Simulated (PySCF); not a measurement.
# C3H4N2S: excited-state relaxation, vibronic structure

What do calculations give for the excited-state relaxation, vibronic structure of C3H4N2S (`Nc1cscn1`)?

Programs: PySCF 2.14.0, with routines of our own; each step states its level. All values are computed. Atoms count from 0.

## 1. The starting structure

10 atoms, charge 0, multiplicity 1; geometry from: BHandHLYP/def2-SVP.

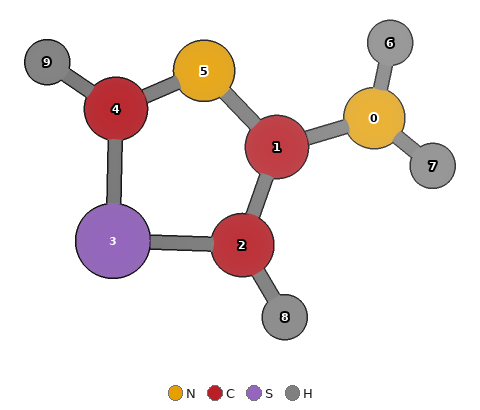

The starting geometry (nitrogen amber, carbon red, sulfur purple, hydrogen grey).

## 2. Excited-state relaxation: TDA BHandHLYP/def2-SVP

What the job is given:

```
{"job": {"kind": "xopt", "state": "S1", "method": "TDA", "freq": false, "xc": "BHandHLYP", "basis": "def2-SVP", "grid": 1}, "charge": 0, "multiplicity": 1}
N     -1.513389    -0.704992    -0.808549
C     -0.353608    -0.121743    -0.352459
C     -0.179453     1.171782     0.052423
S      1.474516     1.429443     0.462326
C      1.794356    -0.208223     0.069108
N      0.777619    -0.888792    -0.330870
H     -1.501971    -1.709257    -0.763884
H     -2.372386    -0.298323    -0.485002
H     -0.912655     1.961488     0.111594
H      2.792482    -0.621287     0.163885
```

Method: TDA BHandHLYP/def2-SVP excited-state geometry optimisation, gas phase.

Started as:

```sh
> OMP_NUM_THREADS=1 python excited_run.py task.json out
```

One launch serves the whole session: the jobs run in the order shown.

Standard output:

```text
final grid: 41984 points
cycle   1  E = -623.9338226111  dE =  1.366e+00  |g| = 3.864e-01  |ddm| = 3.663e+00
cycle   2  E = -623.9446471359  dE = -1.082e-02  |g| = 3.681e-01  |ddm| = 6.843e-01
cycle   3  E = -623.9728569320  dE = -2.821e-02  |g| = 7.062e-02  |ddm| = 3.689e-01
cycle   4  E = -623.9738955854  dE = -1.039e-03  |g| = 3.396e-02  |ddm| = 1.002e-01
cycle   5  E = -623.9741693175  dE = -2.737e-04  |g| = 5.868e-03  |ddm| = 3.957e-02
cycle   6  E = -623.9741791563  dE = -9.839e-06  |g| = 2.777e-03  |ddm| = 1.060e-02
cycle   7  E = -623.9741813692  dE = -2.213e-06  |g| = 9.099e-04  |ddm| = 4.254e-03
cycle   8  E = -623.9741817027  dE = -3.335e-07  |g| = 2.710e-04  |ddm| = 1.690e-03
cycle   9  E = -623.9741817306  dE = -2.786e-08  |g| = 1.112e-04  |ddm| = 5.377e-04
cycle  10  E = -623.9741817349  dE = -4.339e-09  |g| = 2.031e-05  |ddm| = 2.021e-04
cycle  11  E = -623.9741817351  dE = -2.099e-10  |g| = 9.018e-06  |ddm| = 4.461e-05
converged SCF energy = -623.9741817351

vertical S1 at the ground-state geometry: 5.4626 eV
step    E(state)/Eh    max force   excitation/eV  root
  0    -623.77016720   0.094049     5.4907      1
  1    -623.78857850   0.035289     4.5007      1
  2    -623.78907831   0.019814     4.5598      1
  3    -623.79362371   0.018806     4.3910      1
  4    -623.79808922   0.026588     3.7925      1
  5    -623.80152182   0.028481     3.2800      1
  6    -623.80700866   0.053665     1.8508      1
  7    -623.81388472   0.025268     1.7949      1
  8    -623.82382340   0.023808     1.6778      1
  9    -623.83136488   0.028111     0.6887      1
optimisation not converged (near crossing with ground state)
```

Run time: 57 s. Hardware: 1 thread of Arm Neoverse V2, shared host; peak memory 0.58 GiB.

Why it failed: The excited state lay within 0.8 eV of the ground state, the driver's bar for a possible crossing, so it stopped. The remedy is to use a multireference or spin-flip method there. Numbers from the part that failed are no properties of the molecule.

## 3. Excited-state relaxation: TDA BHandHLYP/def2-SVP

job is that of step 2.

Method: TDA BHandHLYP/def2-SVP excited-state geometry optimisation, gas phase.

Standard output:

```text
final grid: 41984 points
cycle   1  E = -623.9338226111  dE =  1.366e+00  |g| = 3.864e-01  |ddm| = 3.663e+00
cycle   2  E = -623.9446471359  dE = -1.082e-02  |g| = 3.681e-01  |ddm| = 6.843e-01
cycle   3  E = -623.9728569320  dE = -2.821e-02  |g| = 7.062e-02  |ddm| = 3.689e-01
cycle   4  E = -623.9738955854  dE = -1.039e-03  |g| = 3.396e-02  |ddm| = 1.002e-01
cycle   5  E = -623.9741693175  dE = -2.737e-04  |g| = 5.868e-03  |ddm| = 3.957e-02
cycle   6  E = -623.9741791563  dE = -9.839e-06  |g| = 2.777e-03  |ddm| = 1.060e-02
cycle   7  E = -623.9741813692  dE = -2.213e-06  |g| = 9.099e-04  |ddm| = 4.254e-03
cycle   8  E = -623.9741817027  dE = -3.335e-07  |g| = 2.710e-04  |ddm| = 1.690e-03
cycle   9  E = -623.9741817306  dE = -2.786e-08  |g| = 1.112e-04  |ddm| = 5.377e-04
cycle  10  E = -623.9741817349  dE = -4.339e-09  |g| = 2.031e-05  |ddm| = 2.021e-04
cycle  11  E = -623.9741817351  dE = -2.099e-10  |g| = 9.018e-06  |ddm| = 4.461e-05
converged SCF energy = -623.9741817351

vertical S1 at the ground-state geometry: 5.4626 eV
step    E(state)/Eh    max force   excitation/eV  root
  0    -623.77016720   0.094049     5.4907      1
  1    -623.78857850   0.035289     4.5007      1
  2    -623.78907831   0.019814     4.5598      1
  3    -623.79362371   0.018806     4.3910      1
  4    -623.79808922   0.026588     3.7925      1
  5    -623.80152182   0.028481     3.2800      1
  6    -623.80700866   0.053665     1.8508      1
  7    -623.81388472   0.025268     1.7949      1
  8    -623.82382340   0.023808     1.6778      1
  9    -623.83136488   0.028111     0.6887      1
optimisation not converged (near crossing with ground state)
```

It took 55 s on 1 thread of Arm Neoverse V2, shared host; peak memory 0.57 GiB.

Why it failed: The excited state lay within 0.8 eV of the ground state, the driver's bar for a possible crossing, so it stopped. Cure: use a multireference or spin-flip method there. Numbers from the part that failed are no properties of the molecule.

## 4. Excited-state relaxation: UKS BHandHLYP/def2-SVP

Settings changed since step 3:

```diff
@@ -1,2 +1,2 @@
-{"job": {"kind": "xopt", "state": "S1", "method": "TDA", "freq": false, "xc": "BHandHLYP", "basis": "def2-SVP", "grid": 1}, "charge": 0, "multiplicity": 1}
+{"job": {"kind": "xopt", "state": "T1", "method": "UKS", "freq": false, "xc": "BHandHLYP", "basis": "def2-SVP", "grid": 1}, "charge": 0, "multiplicity": 1}
 N     -1.513389    -0.704992    -0.808549
```

With the program's defaults for keys left out, this is: UKS BHandHLYP/def2-SVP excited-state geometry optimisation, gas phase.

Standard output:

```text
final grid: 41984 points
cycle   1  E = -623.9338226111  dE =  1.366e+00  |g| = 3.864e-01  |ddm| = 3.663e+00
cycle   2  E = -623.9446471359  dE = -1.082e-02  |g| = 3.681e-01  |ddm| = 6.843e-01
cycle   3  E = -623.9728569320  dE = -2.821e-02  |g| = 7.062e-02  |ddm| = 3.689e-01
cycle   4  E = -623.9738955854  dE = -1.039e-03  |g| = 3.396e-02  |ddm| = 1.002e-01
cycle   5  E = -623.9741693175  dE = -2.737e-04  |g| = 5.868e-03  |ddm| = 3.957e-02
cycle   6  E = -623.9741791563  dE = -9.839e-06  |g| = 2.777e-03  |ddm| = 1.060e-02
cycle   7  E = -623.9741813692  dE = -2.213e-06  |g| = 9.099e-04  |ddm| = 4.254e-03
cycle   8  E = -623.9741817027  dE = -3.335e-07  |g| = 2.710e-04  |ddm| = 1.690e-03
cycle   9  E = -623.9741817306  dE = -2.786e-08  |g| = 1.112e-04  |ddm| = 5.377e-04
cycle  10  E = -623.9741817349  dE = -4.339e-09  |g| = 2.031e-05  |ddm| = 2.021e-04
cycle  11  E = -623.9741817351  dE = -2.099e-10  |g| = 9.018e-06  |ddm| = 4.461e-05
converged SCF energy = -623.9741817351

vertical T1 at the ground-state geometry: 3.3501 eV
step    E(state)/Eh    max force   <S^2>
  0    -623.84626329   0.176567    2.0319
  1    -623.87514765   0.049799    2.0248
  2    -623.87551754   0.027354    2.0276
  3    -623.87857296   0.008828    2.0285
  4    -623.87874444   0.006425    2.0264
  5    -623.87887548   0.002972    2.0265
  6    -623.87892781   0.001578    2.0266
  7    -623.87898151   0.002445    2.0263
  8    -623.87903895   0.002384    2.0260
  9    -623.87925044   0.002096    2.0253
 10    -623.87938475   0.001951    2.0253
 11    -623.87920993   0.007416    2.0227
 12    -623.87964163   0.004659    2.0236
 13    -623.87973251   0.000958    2.0235
 14    -623.87980461   0.001268    2.0223
 15    -623.87982886   0.000558    2.0220
 16    -623.87984417   0.000842    2.0216
 17    -623.87984881   0.000577    2.0217
 18    -623.87985162   0.000266    2.0218
optimisation converged
vertical emission 1.5159 eV, adiabatic 2.5669 eV, Stokes shift 1.8342 eV, reorganisation 0.7832 (excited) and 1.0510 eV (ground)
```

It took 82 s on 1 thread of Arm Neoverse V2, shared host; peak memory 0.57 GiB.

Key values:

| quantity | value |
| --- | --- |
| vertical gap at the ground-state geometry, T1 | 3.35 eV |
| adiabatic energy, T1 | 2.57 eV |
| vertical gap at the relaxed geometry, T1 | 1.52 eV |
| difference of the two gaps, T1 | 1.83 eV |
| geometry moved (RMSD), T1 | 0.208 Å |

Bonds of the start that changed most:

| bond | start (Å) | end (Å) |
| --- | --- | --- |
| S3–C4 | 1.714 | 1.841 |
| C1–C2 | 1.367 | 1.480 |
| N5–C1 | 1.367 | 1.287 |
| C4–N5 | 1.287 | 1.360 |
| N0–C1 | 1.376 | 1.343 |
| N0–H7 | 1.004 | 1.000 |

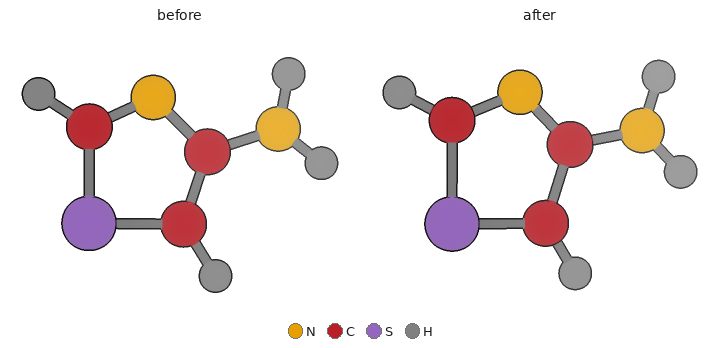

Before and after.

Mulliken spin populations:

| atom | value (e) |
| --- | --- |
| N0 | 0.14 |
| C1 | 0.13 |
| C2 | 0.84 |
| S3 | 0.18 |
| C4 | 0.87 |
| N5 | -0.07 |
| H6 | -0.01 |
| H7 | -0.01 |
| H8 | -0.04 |
| H9 | -0.03 |

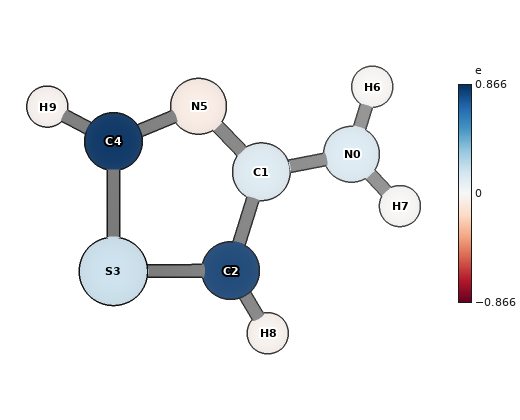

Mulliken spin populations, as colours on the atoms.

## 5. Vibronic structure: TDA BHandHLYP/def2-SVP

Settings changed since step 4:

```diff
@@ -1,2 +1,2 @@
-{"job": {"kind": "xopt", "state": "T1", "method": "UKS", "freq": false, "xc": "BHandHLYP", "basis": "def2-SVP", "grid": 1}, "charge": 0, "multiplicity": 1}
+{"job": {"kind": "vib", "tda": true, "freq": false, "xc": "BHandHLYP", "basis": "def2-SVP", "grid": 1}, "charge": 0, "multiplicity": 1}
 N     -1.513389    -0.704992    -0.808549
```

Level: TDA BHandHLYP/def2-SVP vertical-gradient vibronic structure (displaced harmonic oscillators, Condon), gas phase.

Standard output:

```text
final grid: 41984 points
cycle   1  E = -623.9338226111  dE =  1.366e+00  |g| = 3.864e-01  |ddm| = 3.663e+00
cycle   2  E = -623.9446471359  dE = -1.082e-02  |g| = 3.681e-01  |ddm| = 6.843e-01
cycle   3  E = -623.9728569320  dE = -2.821e-02  |g| = 7.062e-02  |ddm| = 3.689e-01
cycle   4  E = -623.9738955854  dE = -1.039e-03  |g| = 3.396e-02  |ddm| = 1.002e-01
cycle   5  E = -623.9741693175  dE = -2.737e-04  |g| = 5.868e-03  |ddm| = 3.957e-02
cycle   6  E = -623.9741791563  dE = -9.839e-06  |g| = 2.777e-03  |ddm| = 1.060e-02
cycle   7  E = -623.9741813692  dE = -2.213e-06  |g| = 9.099e-04  |ddm| = 4.254e-03
cycle   8  E = -623.9741817027  dE = -3.335e-07  |g| = 2.710e-04  |ddm| = 1.690e-03
cycle   9  E = -623.9741817306  dE = -2.786e-08  |g| = 1.112e-04  |ddm| = 5.377e-04
cycle  10  E = -623.9741817349  dE = -4.339e-09  |g| = 2.031e-05  |ddm| = 2.021e-04
cycle  11  E = -623.9741817351  dE = -2.099e-10  |g| = 9.018e-06  |ddm| = 4.461e-05
converged SCF energy = -623.9741817351

Singlet excitations (eV, f): 5.463 (0.1280)  6.016 (0.0012)  6.057 (0.0011)  6.803 (0.0050)  7.066 (0.0566)  7.699 (0.0545)

State S1  5.4626 eV  f = 0.12799  H->L 0.92
  relaxed dipole 4.232 D, largest gradient of the excitation energy 0.0715 Eh/bohr
  mode    cm-1        S   lambda/meV  Raman
    9    694.3    1.4205     122.3   0.893
   17   1367.6    0.4063      68.9   0.991
    7    656.5    0.8402      68.4   0.472
   18   1456.4    0.3617      65.3   1.000
    6    594.4    0.7618      56.1   0.351
   19   1501.3    0.2853      53.1   0.838
   11    821.8    0.3941      40.2   0.347
    3    356.7    0.5192      23.0   0.086
    8    687.6    0.1211      10.3   0.075
   14   1024.9    0.0492       6.3   0.067
   20   1586.3    0.0229       4.5   0.075
   16   1175.1    0.0208       3.0   0.037
  reorganisation energy 0.5333 eV, total S 5.337, 0-0 4.9293 eV
  absorption maximum 5.359 eV, width 0.572 eV

State S5  7.0658 eV  f = 0.05660  H-1->L 0.72, H->L+3 0.13
  relaxed dipole 1.186 D, largest gradient of the excitation energy 0.0737 Eh/bohr
  mode    cm-1        S   lambda/meV  Raman
   12    874.4    0.8531      92.5   0.645
   19   1501.3    0.4488      83.5   1.000
   18   1456.4    0.3051      55.1   0.640
   17   1367.6    0.2802      47.5   0.518
    5    548.7    0.4571      31.1   0.136
    4    440.3    0.1698       9.3   0.033
    6    594.4    0.0829       6.1   0.029
    7    656.5    0.0676       5.5   0.029
   16   1175.1    0.0301       4.4   0.041
   14   1024.9    0.0309       3.9   0.032
    2    306.1    0.0909       3.5   0.008
   20   1586.3    0.0157       3.1   0.039
  reorganisation energy 0.3569 eV, total S 2.958, 0-0 6.7089 eV
  absorption maximum 6.889 eV, width 0.558 eV

State S6  7.6986 eV  f = 0.05446  H->L+3 0.50, H->L+4 0.21, H->L+5 0.17
  relaxed dipole 1.725 D, largest gradient of the excitation energy 0.0501 Eh/bohr
  mode    cm-1        S   lambda/meV  Raman
    7    656.5    1.6610     135.2   0.296
    2    306.1    3.0455     115.6   0.118
   20   1586.3    0.4970      97.7   0.517
   22   3183.3    0.2386      94.2   1.000
    5    548.7    0.7542      51.3   0.094
   23   3459.0    0.1008      43.2   0.499
   16   1175.1    0.1735      25.3   0.099
   24   3515.0    0.0456      19.9   0.233
    6    594.4    0.2555      18.8   0.037
   11    821.8    0.1673      17.0   0.047
   19   1501.3    0.0792      14.8   0.074
    9    694.3    0.1536      13.2   0.031
  reorganisation energy 0.6825 eV, total S 7.509, 0-0 7.0160 eV
  absorption maximum 7.558 eV, width 0.788 eV

State T1  3.4571 eV  f = 0.00000  H->L 0.89
  relaxed dipole 3.152 D, largest gradient of the excitation energy 0.1422 Eh/bohr
  mode    cm-1        S   lambda/meV  Raman
   17   1367.6    1.6043     272.0   1.000
   18   1456.4    0.7379     133.2   0.522
    9    694.3    0.9369      80.7   0.151
   20   1586.3    0.3806      74.9   0.319
   19   1501.3    0.3097      57.6   0.233
    3    356.7    1.1616      51.4   0.049
   11    821.8    0.4459      45.4   0.100
   14   1024.9    0.2685      34.1   0.094
    7    656.5    0.3756      30.6   0.054
    6    594.4    0.3899      28.7   0.046
   15   1119.3    0.0622       8.6   0.026
    5    548.7    0.0714       4.9   0.007
  reorganisation energy 0.8330 eV, total S 6.839, 0-0 2.6241 eV
  absorption maximum 3.410 eV, width 0.834 eV
```

Wall time 12 s (1 thread of Arm Neoverse V2, shared host); peak memory 0.63 GiB.

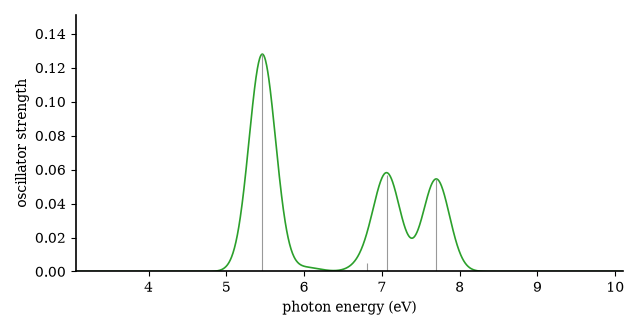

Absorption lines of the singlets. Lines are broadened to a width of 0.40 eV (Gaussian).

Orbitals, density, ELF and potential are computed afterwards from the orbital file.

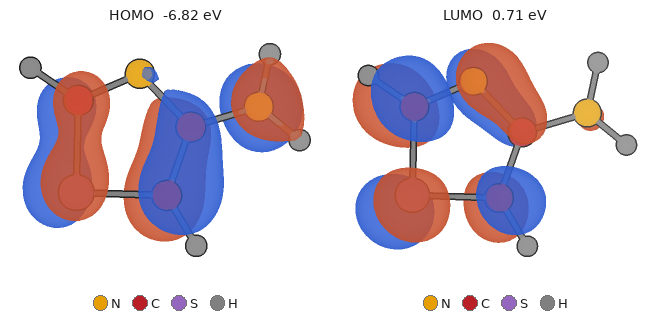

BHandHLYP/def2-SVP orbitals near the gap, drawn at the value that encloses 70 % of each; the two colours are the two signs.

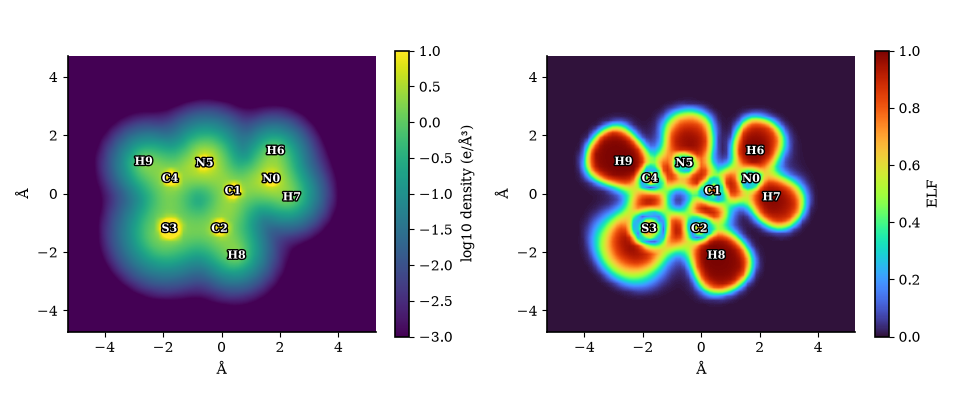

Density (left) and ELF (right) in a plane through or near 10 of the atoms.

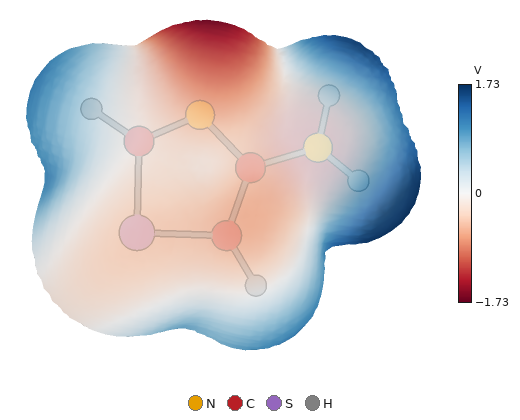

The potential that a unit positive charge feels on the 0.002 e/bohr³ surface, from -1.60 V near N5 to 1.73 V near H7.

## 6. Results

```
                                                                                        quantity                               value
                  vertical gap at the ground-state geometry, T1 (step 4, UKS BHandHLYP/def2-SVP)                             3.35 eV
                                           adiabatic energy, T1 (step 4, UKS BHandHLYP/def2-SVP)                             2.57 eV
                       vertical gap at the relaxed geometry, T1 (step 4, UKS BHandHLYP/def2-SVP)                             1.52 eV
                                 difference of the two gaps, T1 (step 4, UKS BHandHLYP/def2-SVP)                             1.83 eV
S1: vertical, reorganisation, 0-0, total S (step 5, TDA BHandHLYP/def2-SVP, modes from GFN2-xTB)            5.46, 0.53, 4.93 eV; 5.3
S5: vertical, reorganisation, 0-0, total S (step 5, TDA BHandHLYP/def2-SVP, modes from GFN2-xTB)            7.07, 0.36, 6.71 eV; 3.0
S6: vertical, reorganisation, 0-0, total S (step 5, TDA BHandHLYP/def2-SVP, modes from GFN2-xTB)            7.70, 0.68, 7.02 eV; 7.5
                                                           surface potential, least and greatest                  -1.60 V and 1.73 V
                                                                                            runs  2 failed, 0 ended on unsound input
```

Where no frequencies were run, the relaxed excited state may be a saddle. In step 4 (excited-state relaxation), among the bonds S3–C4 changes most, from 1.714 to 1.841 Å. The vibronic model keeps the ground-state modes (from xTB) and shifts them along the gradient alone, so it can miss much of the relaxation that a full optimisation finds.
